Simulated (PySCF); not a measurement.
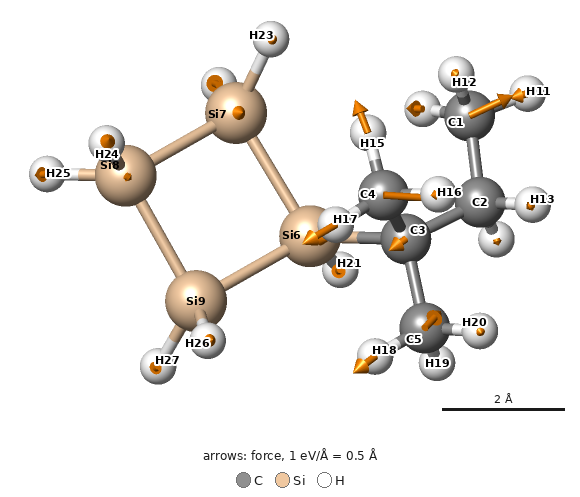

Starting geometry of C5H18Si4 with the computed forces as orange arrows. The picture is a ball-and-stick view, seen at a tilt.

The start comes from GFN2-xTB. Its atoms were then displaced at random by about 0.01 Å.

Method: PySCF, PBE0-D3(BJ)/def2-SVP geometry optimisation, gas phase. 

**What follows when this structure is relaxed?**

It isn't relaxed: the largest force vector, on a C atom, is 2.10 eV/Å. The final displacements have little in common with the starting forces (cosine between the two patterns 0.01). Over 15 geometry steps the energy falls by 7.33 kcal/mol. The atom that moves furthest after the best rigid fit is an H atom (1.19 Å). By element the largest moves are H 1.19 Å, Si 0.49 Å, C 0.19 Å. Near-neighbour distances that change, for instance: H–Si 1.452 → 1.499 Å, C–H 1.061 → 1.102 Å, H–Si 1.468 → 1.496 Å, C–Si 1.948 → 1.924 Å. Bond angles that change, for instance: Si–Si–H 115.9° → 109.3°, H–Si–H 102.5° → 108.9°, C–Si–H 103.2° → 109.5°. Among other motions, torsion angles change about Si–Si by about 25°, Si–Si by about 25°, Si–Si by about 25°.

Cost: the PBE0-D3(BJ)/def2-SVP geometry optimisation behind this (27 atoms in its input) took 18 min (wall time) on one thread of Arm Neoverse N1, with a peak memory of 1.1 GiB. The host was shared with other jobs, which can slow a run.
